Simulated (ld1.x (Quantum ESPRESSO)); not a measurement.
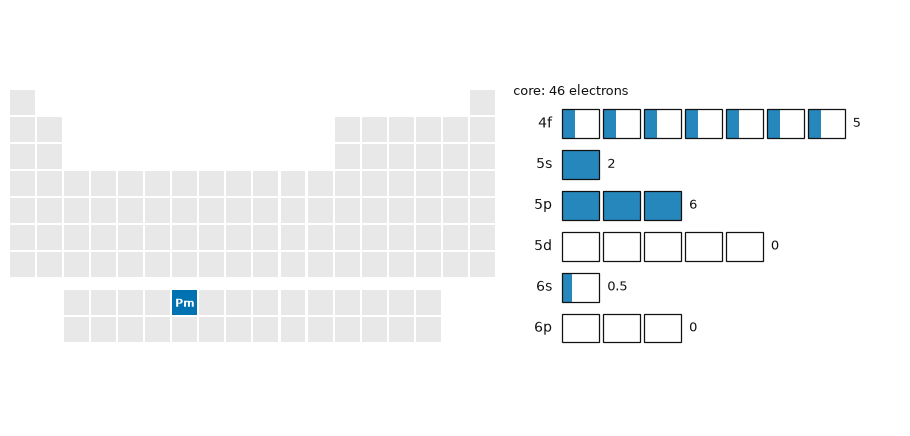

Left, the place of promethium in the periodic table; right, the valence shells of the reference configuration: a box for each of the 2l + 1 orbitals, shaded by the share of the shell that is filled, with the electron count at the right.

Run report: Pm, pseudopotential generation (part 1 of 2)

Promethium (Pm, Z = 61), core [Kr] 4d10, reference valence 4f5 5s2 5p6 5d0 6s0.5 6p0 (an ion of charge +1.5), valence charge 15. Computed at this level: RRKJ potential, PBEsol, scalar-relativistic, made with ld1.x (Quantum ESPRESSO) 7.5.

## Input file
```
 &input
   title='Pm', zed=61., rel=1, dft='PBESOL', iswitch=3,
   config='[Xe] 4f5 5d0 6s0.5 6p0',
   nld=4, rlderiv=3.90, eminld=-6.0, emaxld=5.0, deld=0.02
 /
 &inputp
   pseudotype=2, tm=.false., rho0=0.01, lloc=0,
   nlcc=.true.,
   file_pseudopw='Pm.UPF', file_wfcaegen='ae.wfc', file_wfcncgen='nc.wfc', file_beta='beta', file_chi='chi'
 /
4
5P  2  1   6.00   0.00  2.40  2.40  0.0
5D  3  2   0.00   0.00  3.60  3.60  0.0
4F  4  3   5.00   0.00  1.60  1.60  0.0
5S  1  0   2.00   0.00  2.55  2.55  0.0
 &test
   configts(1)='4f5 5s2 5p6 5d0 6s0.5 6p0'
 /
```

## Input of the test run
```
 &input
   title='Pm', zed=61., rel=1, dft='PBESOL', iswitch=2,
   config='[Xe] 4f5 5d0 6s0.5 6p0'
 /
 &test
   file_pseudo='Pm.UPF', nconf=8,
   configts(1)='4f5 5s2 5p6 5d0 6s0.5 6p0',
   configts(2)='4f5 5s2 5p6 5d0 6s2 6p0',
   configts(3)='4f5 5s2 5p6 5d0 6s1 6p0',
   configts(4)='4f5 5s2 5p6 5d0 6s0 6p0',
   configts(5)='4f4 5s2 5p6 5d1 6s1 6p0',
   configts(6)='4f5 5s2 5p6 5d0 6s1 6p1',
   configts(7)='4f5 5s2 5p6 5d1 6s1 6p0',
   configts(8)='4f5 5s2 5p6 5d0 6s0 6p1'
 /
```

Hardware: 1 CPU thread, shared host.

Run as:
```bash
ld1.x < Pm.in > Pm.out
```

## The program's output
```
     Program LD1 v.7.5
     --------------------------- All-electron run ----------------------------

     Pm
     scalar relativistic calculation

     atomic number is 61.00
     dft =PBESOL   lsd =0 sic =0 latt =0  beta=0.20 tr2=1.0E-14
     Exchange-correlation= PBESOL
                           (   1   4  10   8   0   0   0)
     mesh =1259 r(mesh) = 100.89962 a.u. xmin = -7.00 dx = 0.01250
     1 Ry =  13.60569312 eV, c = 137.03599908

     n l     nl                  e(Ry)          e(Ha)          e(eV)
     1 0     1S 1( 2.00)     -3308.4939     -1654.2469    -45014.3527
     2 0     2S 1( 2.00)      -538.5198      -269.2599     -7326.9356
     2 1     2P 1( 6.00)      -481.0378      -240.5189     -6544.8533
     3 0     3S 1( 2.00)      -117.9528       -58.9764     -1604.8302
     3 1     3P 1( 6.00)       -99.9066       -49.9533     -1359.2983
     4 0     4S 1( 2.00)       -23.9876       -11.9938      -326.3674
     4 1     4P 1( 6.00)       -18.0658        -9.0329      -245.7982
     3 2     3D 1(10.00)       -75.1638       -37.5819     -1022.6554
     5 0     5S 1( 2.00)        -3.7791        -1.8896       -51.4176
     5 1     5P 1( 6.00)        -2.3639        -1.1820       -32.1627
     4 2     4D 1(10.00)        -9.7052        -4.8526      -132.0457
     4 3     4F 1( 5.00)        -0.8521        -0.4261       -11.5937
     5 2     5D 1( 0.00)        -0.7584        -0.3792       -10.3184
     6 0     6S 1( 0.50)        -0.7954        -0.3977       -10.8216
     6 1     6P 1( 0.00)        -0.5444        -0.2722        -7.4075

     final scf error:  9.2E-15 reached in  34 iterations

     Etot =  -20033.158786 Ry,  -10016.579393 Ha, -272565.010731 eV

     Ekin =   21367.232083 Ry,   10683.616041 Ha,  290716.002609 eV
     Encl =  -48678.893198 Ry,  -24339.446599 Ha, -662310.082418 eV
     Eh   =    7728.120597 Ry,    3864.060299 Ha,  105146.437261 eV
     Exc  =    -449.618268 Ry,    -224.809134 Ha,   -6117.368183 eV

     normalization and overlap integrals

     s(1S/1S) =  1.000000  <r> =   0.0232  <r2> =    0.0007  r(max) =   0.0148
     s(2S/2S) =  1.000000  <r> =   0.0990  <r2> =    0.0116  r(max) =   0.0843
     s(2P/2P) =  1.000000  <r> =   0.0871  <r2> =    0.0093  r(max) =   0.0673
     s(3S/3S) =  1.000000  <r> =   0.2606  <r2> =    0.0776  r(max) =   0.2379
     s(3P/3P) =  1.000000  <r> =   0.2589  <r2> =    0.0777  r(max) =   0.2350
     s(4S/4S) =  1.000000  <r> =   0.5931  <r2> =    0.3969  r(max) =   0.5497
     s(4P/4P) =  1.000000  <r> =   0.6280  <r2> =    0.4486  r(max) =   0.5779
     s(3D/3D) =  1.000000  <r> =   0.2363  <r2> =    0.0657  r(max) =   0.1924
     s(5S/5S) =  1.000000  <r> =   1.4390  <r2> =    2.3291  r(max) =   1.2861
     s(5P/5P) =  1.000000  <r> =   1.6842  <r2> =    3.2184  r(max) =   1.4574
     s(4D/4D) =  1.000000  <r> =   0.6886  <r2> =    0.5505  r(max) =   0.6000
     s(4F/4F) =  1.000000  <r> =   1.0426  <r2> =    1.4873  r(max) =   0.6387
     s(5D/5D) =  1.000000  <r> =   2.6855  <r2> =    8.4956  r(max) =   2.0941
     s(6S/6S) =  1.000000  <r> =   3.7873  <r2> =   16.0747  r(max) =   3.3674
     s(6P/6P) =  1.000000  <r> =   4.7344  <r2> =   25.1130  r(max) =   4.2170

     ------------------------ End of All-electron run ------------------------

     --------------------- Generating NC pseudopotential ---------------------

      Generating local pot.: lloc=0, matching radius rcloc =   2.5500

      Computing core charge for nlcc:

       r > 0.95 : true rho core
       r < 0.95 : rho core = a sin(br)/r    a=  25.77  b=   2.81

      Integrated core pseudo-charge :  11.82

      Wfc   5P  rcut= 2.373  Estimated cut-off energy=       32.42 Ry
      This function has    0 nodes for 0 < r <    2.373

      Wfc   5D  rcut= 3.630  Estimated cut-off energy=       17.92 Ry
      This function has    0 nodes for 0 < r <    3.630

      Wfc   4F  rcut= 1.591  Estimated cut-off energy=      117.39 Ry
      This function has    0 nodes for 0 < r <    1.591

     ------------------- End of pseudopotential generation -------------------

     --------------------------- All-electron run ----------------------------

     Pm
     scalar relativistic calculation

     atomic number is 61.00
     dft =PBESOL   lsd =0 sic =0 latt =0  beta=0.20 tr2=1.0E-14
     Exchange-correlation= PBESOL
                           (   1   4  10   8   0   0   0)
     mesh =1259 r(mesh) = 100.89962 a.u. xmin = -7.00 dx = 0.01250
     1 Ry =  13.60569312 eV, c = 137.03599908

     n l     nl                  e(Ry)          e(Ha)          e(eV)
     1 0     1S 1( 2.00)     -3308.4939     -1654.2469    -45014.3527
     2 0     2S 1( 2.00)      -538.5198      -269.2599     -7326.9356
     2 1     2P 1( 6.00)      -481.0378      -240.5189     -6544.8533
     3 0     3S 1( 2.00)      -117.9528       -58.9764     -1604.8302
     3 1     3P 1( 6.00)       -99.9066       -49.9533     -1359.2983
     4 0     4S 1( 2.00)       -23.9876       -11.9938      -326.3674
     4 1     4P 1( 6.00)       -18.0658        -9.0329      -245.7982
     3 2     3D 1(10.00)       -75.1638       -37.5819     -1022.6554
     5 0     5S 1( 2.00)        -3.7791        -1.8896       -51.4176
     5 1     5P 1( 6.00)        -2.3639        -1.1820       -32.1627
     4 2     4D 1(10.00)        -9.7052        -4.8526      -132.0457
     4 3     4F 1( 5.00)        -0.8521        -0.4261       -11.5937
     5 2     5D 1( 0.00)        -0.7584        -0.3792       -10.3184
     6 0     6S 1( 0.50)        -0.7954        -0.3977       -10.8216
     6 1     6P 1( 0.00)        -0.5444        -0.2722        -7.4075

     final scf error:  9.2E-15 reached in  34 iterations

     Etot =  -20033.158786 Ry,  -10016.579393 Ha, -272565.010731 eV

     Ekin =   21367.232083 Ry,   10683.616041 Ha,  290716.002609 eV
     Encl =  -48678.893198 Ry,  -24339.446599 Ha, -662310.082418 eV
     Eh   =    7728.120597 Ry,    3864.060299 Ha,  105146.437261 eV
     Exc  =    -449.618268 Ry,    -224.809134 Ha,   -6117.368183 eV

     normalization and overlap integrals

     s(1S/1S) =  1.000000  <r> =   0.0232  <r2> =    0.0007  r(max) =   0.0148
     s(2S/2S) =  1.000000  <r> =   0.0990  <r2> =    0.0116  r(max) =   0.0843
     s(2P/2P) =  1.000000  <r> =   0.0871  <r2> =    0.0093  r(max) =   0.0673
     s(3S/3S) =  1.000000  <r> =   0.2606  <r2> =    0.0776  r(max) =   0.2379
     s(3P/3P) =  1.000000  <r> =   0.2589  <r2> =    0.0777  r(max) =   0.2350
     s(4S/4S) =  1.000000  <r> =   0.5931  <r2> =    0.3969  r(max) =   0.5497
     s(4P/4P) =  1.000000  <r> =   0.6280  <r2> =    0.4486  r(max) =   0.5779
     s(3D/3D) =  1.000000  <r> =   0.2363  <r2> =    0.0657  r(max) =   0.1924
     s(5S/5S) =  1.000000  <r> =   1.4390  <r2> =    2.3291  r(max) =   1.2861
     s(5P/5P) =  1.000000  <r> =   1.6842  <r2> =    3.2184  r(max) =   1.4574
     s(4D/4D) =  1.000000  <r> =   0.6886  <r2> =    0.5505  r(max) =   0.6000
     s(4F/4F) =  1.000000  <r> =   1.0426  <r2> =    1.4873  r(max) =   0.6387
     s(5D/5D) =  1.000000  <r> =   2.6855  <r2> =    8.4956  r(max) =   2.0941
     s(6S/6S) =  1.000000  <r> =   3.7873  <r2> =   16.0747  r(max) =   3.3674
     s(6P/6P) =  1.000000  <r> =   4.7344  <r2> =   25.1130  r(max) =   4.2170

     ------------------------ End of All-electron run ------------------------

     Computing logarithmic derivative in   3.88800
     Message from routine compute phi:
     negative determinant

      ld=  -0.224564 f2ae  0.117608 faenor  0.608509

       Warning: n=4, l=3 expected 0 nodes, found 1
       Setting wfc to zero for this iteration
       (This warning will only be printed once per wavefunction)

     Computing logarithmic derivative in   3.88800
     Computing the partial wave expansion
       no projector for channel:   0
     R is outside the sphere for l=    1 j= 0.00
     R is outside the sphere for l=    2 j= 0.00
     R is outside the sphere for l=    3 j= 0.00

     ---------------------- Testing the pseudopotential ----------------------

     Pm
     scalar relativistic calculation

     atomic number is 61.00   valence charge is 15.00
     dft =PBESOL   lsd =0 sic =0 latt =0  beta=0.20 tr2=1.0E-14
     mesh =1259 r(mesh) = 100.89962 xmin = -7.00 dx = 0.01250

     n l     nl             e AE (Ry)        e PS (Ry)    De AE-PS (Ry)
     4 3     4F   1( 5.00)       -0.85212       -0.85212        0.00000
     1 0     5S   1( 2.00)       -3.77912       -3.77912       -0.00000
     2 1     5P   1( 6.00)       -2.36392       -2.36392        0.00000
     3 2     5D   1( 0.00)       -0.75839       -0.75839        0.00000
     2 0     6S   1( 0.50)       -0.79537       -0.96264        0.16726  !
     3 1     6P   1( 0.00)       -0.54444       -0.52274       -0.02169  !

     eps = 4.8E-15  iter = 14

     Etot =  -20033.158786 Ry,  -10016.579393 Ha, -272565.010731 eV
     Etotps =  -159.743796 Ry,     -79.871898 Ha,   -2173.425060 eV

     Ekin =     101.415741 Ry,      50.707871 Ha,    1379.831455 eV
     Encl =    -262.704887 Ry,    -131.352444 Ha,   -3574.282080 eV
     Ehrt =     112.457246 Ry,      56.228623 Ha,    1530.058778 eV
     Ecxc =     -44.956740 Ry,     -22.478370 Ha,    -611.667602 eV
     (Ecc =     -23.878129 Ry,     -11.939064 Ha,    -324.878494 eV)
     Epseu=     -65.955156 Ry,     -32.977578 Ha,    -897.365611 eV

     ---------------------- End of pseudopotential test ----------------------
```

## Output of the test run (extracts)
```
     ---------------------- Testing the pseudopotential ----------------------

     Pm
     scalar relativistic calculation

     atomic number is 61.00   valence charge is 15.00
     dft =PBESOL   lsd =0 sic =0 latt =0  beta=0.20 tr2=1.0E-14
     mesh =1259 r(mesh) = 100.89962 xmin = -7.00 dx = 0.01250

     n l     nl             e AE (Ry)        e PS (Ry)    De AE-PS (Ry)
     4 3     4F   1( 5.00)       -0.85212       -0.85212        0.00000
     1 0     5S   1( 2.00)       -3.77912       -3.77912       -0.00000
     2 1     5P   1( 6.00)       -2.36392       -2.36392        0.00000
     3 2     5D   1( 0.00)       -0.75839       -0.75839        0.00000
     2 0     6S   1( 0.50)       -0.79537       -0.96264        0.16726  !
     3 1     6P   1( 0.00)       -0.54444       -0.52274       -0.02169  !

     eps = 8.7E-15  iter = 30

     Etot =  -20033.158786 Ry,  -10016.579393 Ha, -272565.010731 eV
     Etotps =  -159.743793 Ry,     -79.871896 Ha,   -2173.425019 eV

     Ekin =     101.415744 Ry,      50.707872 Ha,    1379.831493 eV
     Encl =    -262.704886 Ry,    -131.352443 Ha,   -3574.282066 eV
     Ehrt =     112.457245 Ry,      56.228623 Ha,    1530.058766 eV
     Ecxc =     -44.956739 Ry,     -22.478370 Ha,    -611.667601 eV
     (Ecc =     -23.878129 Ry,     -11.939064 Ha,    -324.878494 eV)
     Epseu=     -65.955156 Ry,     -32.977578 Ha,    -897.365612 eV

     ---------------------- End of pseudopotential test ----------------------

     ---------------------- Testing the pseudopotential ----------------------

     Pm
     scalar relativistic calculation

     atomic number is 61.00   valence charge is 15.00
     dft =PBESOL   lsd =0 sic =0 latt =0  beta=0.20 tr2=1.0E-14
     mesh =1259 r(mesh) = 100.89962 xmin = -7.00 dx = 0.01250

     n l     nl             e AE (Ry)        e PS (Ry)    De AE-PS (Ry)
     4 3     4F   1( 5.00)       -0.16088       -0.03703       -0.12385  !
     1 0     5S   1( 2.00)       -3.07958       -2.96343       -0.11615  !
     2 1     5P   1( 6.00)       -1.66715       -1.56164       -0.10551  !
     3 2     5D   1( 0.00)       -0.13369       -0.06374       -0.06995  !
     2 0     6S   1( 2.00)       -0.26167       -0.30155        0.03989  !
     3 1     6P   1( 0.00)       -0.08849       -0.04259       -0.04590  !

     eps = 6.2E-15  iter = 27

     Etot =  -20033.942866 Ry,  -10016.971433 Ha, -272575.678672 eV
     Etotps =  -160.671652 Ry,     -80.335826 Ha,   -2186.049189 eV
     dEtot_ae =      -0.784079 Ry
     dEtot_ps =      -0.927859 Ry,   Delta E=       0.143780 Ry

     Ekin =      99.956316 Ry,      49.978158 Ha,    1359.974967 eV
     Encl =    -274.889294 Ry,    -137.444647 Ha,   -3740.059371 eV
     Ehrt =     123.920684 Ry,      61.960342 Ha,    1686.026792 eV
     Ecxc =     -45.556347 Ry,     -22.778173 Ha,    -619.825672 eV
     (Ecc =     -23.878129 Ry,     -11.939064 Ha,    -324.878494 eV)
     Epseu=     -64.103012 Ry,     -32.051506 Ha,    -872.165905 eV

     ---------------------- End of pseudopotential test ----------------------

     ---------------------- Testing the pseudopotential ----------------------

     Pm
     scalar relativistic calculation

     atomic number is 61.00   valence charge is 15.00
     dft =PBESOL   lsd =0 sic =0 latt =0  beta=0.20 tr2=1.0E-14
     mesh =1259 r(mesh) = 100.89962 xmin = -7.00 dx = 0.01250

     n l     nl             e AE (Ry)        e PS (Ry)    De AE-PS (Ry)
     4 3     4F   1( 5.00)       -0.60282       -0.55032       -0.05250  !
     1 0     5S   1( 2.00)       -3.52678       -3.47867       -0.04811  !
     2 1     5P   1( 6.00)       -2.11321       -2.07070       -0.04251  !
     3 2     5D   1( 0.00)       -0.53494       -0.50466       -0.03028  !
     2 0     6S   1( 1.00)       -0.61061       -0.72463        0.11402  !
     3 1     6P   1( 0.00)       -0.38535       -0.34691       -0.03844  !

     eps = 4.4E-15  iter = 22

     Etot =  -20033.509903 Ry,  -10016.754951 Ha, -272569.787911 eV
     Etotps =  -160.164919 Ry,     -80.082459 Ha,   -2179.154736 eV
     dEtot_ae =      -0.351116 Ry
     dEtot_ps =      -0.421126 Ry,   Delta E=       0.070010 Ry

     Ekin =     100.919402 Ry,      50.459701 Ha,    1373.078410 eV
     Encl =    -267.200471 Ry,    -133.600236 Ha,   -3635.447612 eV
     Ehrt =     116.552809 Ry,      58.276405 Ha,    1585.781758 eV
     Ecxc =     -45.184926 Ry,     -22.592463 Ha,    -614.772235 eV
     (Ecc =     -23.878129 Ry,     -11.939064 Ha,    -324.878494 eV)
     Epseu=     -65.251733 Ry,     -32.625867 Ha,    -887.795057 eV

     ---------------------- End of pseudopotential test ----------------------

     ---------------------- Testing the pseudopotential ----------------------

     Pm
     scalar relativistic calculation

     atomic number is 61.00   valence charge is 15.00
     dft =PBESOL   lsd =0 sic =0 latt =0  beta=0.20 tr2=1.0E-14
     mesh =1259 r(mesh) = 100.89962 xmin = -7.00 dx = 0.01250

     n l     nl             e AE (Ry)        e PS (Ry)    De AE-PS (Ry)
     4 3     4F   1( 5.00)       -1.11842       -1.18249        0.06407  !
     1 0     5S   1( 2.00)       -4.04851       -4.10598        0.05747  !
     2 1     5P   1( 6.00)       -2.63052       -2.68020        0.04968  !
     3 2     5D   1( 0.00)       -0.99548       -1.03105        0.03557  !
     2 0     6S   1( 0.00)       -0.98657       -1.21784        0.23126  !
     3 1     6P   1( 0.00)       -0.70339       -0.71093        0.00755  !

     eps = 2.2E-15  iter = 22

     Etot =  -20032.713119 Ry,  -10016.356560 Ha, -272558.947124 eV
     Etotps =  -159.199431 Ry,     -79.599715 Ha,   -2166.018597 eV
     dEtot_ae =       0.445667 Ry
     dEtot_ps =       0.544362 Ry,   Delta E=      -0.098695 Ry

     Ekin =     101.923602 Ry,      50.961801 Ha,    1386.741247 eV
     Encl =    -257.803456 Ry,    -128.901728 Ha,   -3507.594702 eV
     Ehrt =     108.141301 Ry,      54.070651 Ha,    1471.337358 eV
     Ecxc =     -44.701920 Ry,     -22.350960 Ha,    -608.200599 eV
     (Ecc =     -23.878129 Ry,     -11.939064 Ha,    -324.878494 eV)
     Epseu=     -66.758958 Ry,     -33.379479 Ha,    -908.301901 eV

     ---------------------- End of pseudopotential test ----------------------

     ---------------------- Testing the pseudopotential ----------------------

     Pm
     scalar relativistic calculation

     atomic number is 61.00   valence charge is 15.00
     dft =PBESOL   lsd =0 sic =0 latt =0  beta=0.20 tr2=1.0E-14
     mesh =1259 r(mesh) = 100.89962 xmin = -7.00 dx = 0.01250

     n l     nl             e AE (Ry)        e PS (Ry)    De AE-PS (Ry)
     4 3     4F   1( 4.00)       -1.00460       -0.90358       -0.10102  !
     1 0     5S   1( 2.00)       -3.77727       -3.75532       -0.02195  !
     2 1     5P   1( 6.00)       -2.31481       -2.27200       -0.04281  !
     3 2     5D   1( 1.00)       -0.63015       -0.58420       -0.04595  !
     2 0     6S   1( 1.00)       -0.65512       -0.82027        0.16515  !
     3 1     6P   1( 0.00)       -0.41025       -0.36145       -0.04880  !

     eps = 7.3E-15  iter = 24

     Etot =  -20033.292810 Ry,  -10016.646405 Ha, -272566.834211 eV
     Etotps =  -159.987657 Ry,     -79.993829 Ha,   -2176.742971 eV
     dEtot_ae =      -0.134023 Ry
     dEtot_ps =      -0.243865 Ry,   Delta E=       0.109842 Ry

     Ekin =      90.596088 Ry,      45.298044 Ha,    1232.622575 eV
     Encl =    -263.182979 Ry,    -131.591489 Ha,   -3580.786843 eV
     Ehrt =     113.009516 Ry,      56.504758 Ha,    1537.572792 eV
     Ecxc =     -44.491134 Ry,     -22.245567 Ha,    -605.332714 eV
     (Ecc =     -23.878129 Ry,     -11.939064 Ha,    -324.878494 eV)
     Epseu=     -55.919149 Ry,     -27.959574 Ha,    -760.818781 eV

     ---------------------- End of pseudopotential test ----------------------

     ---------------------- Testing the pseudopotential ----------------------

     Pm
     scalar relativistic calculation

     atomic number is 61.00   valence charge is 15.00
     dft =PBESOL   lsd =0 sic =0 latt =0  beta=0.20 tr2=1.0E-14
     mesh =1259 r(mesh) = 100.89962 xmin = -7.00 dx = 0.01250

     n l     nl             e AE (Ry)        e PS (Ry)    De AE-PS (Ry)
     4 3     4F   1( 5.00)       -0.25162       -0.22030       -0.03131  !
     1 0     5S   1( 2.00)       -3.17417       -3.14675       -0.02742  !
     2 1     5P   1( 6.00)       -1.76060       -1.73684       -0.02376  !
     3 2     5D   1( 0.00)       -0.20251       -0.18642       -0.01609  !
     2 0     6S   1( 1.00)       -0.31148       -0.41405        0.10257  !
     3 1     6P   1( 1.00)       -0.13092       -0.11070       -0.02023  !

     eps = 2.7E-15  iter = 32

     Etot =  -20033.766071 Ry,  -10016.883036 Ha, -272573.273264 eV
     Etotps =  -160.391113 Ry,     -80.195556 Ha,   -2182.232260 eV
     dEtot_ae =      -0.607285 Ry
     dEtot_ps =      -0.647320 Ry,   Delta E=       0.040035 Ry

     Ekin =     101.018942 Ry,      50.509471 Ha,    1374.432730 eV
     Encl =    -272.180665 Ry,    -136.090332 Ha,   -3703.206598 eV
     Ehrt =     121.341607 Ry,      60.670804 Ha,    1650.936669 eV
     Ecxc =     -45.353204 Ry,     -22.676602 Ha,    -617.061782 eV
     (Ecc =     -23.878129 Ry,     -11.939064 Ha,    -324.878494 eV)
     Epseu=     -65.217793 Ry,     -32.608897 Ha,    -887.333279 eV

     ---------------------- End of pseudopotential test ----------------------
```

(Continued in part 2.) Outcome of the run: generated; the pseudo-atom misses its reference levels by up to 2.28 eV (6s, which has no pseudo-wave of its own); ld1.x warns of wrong node counts.

Run time: the calculation behind this needed 2.4 s of wall time on one thread (processor not recorded).
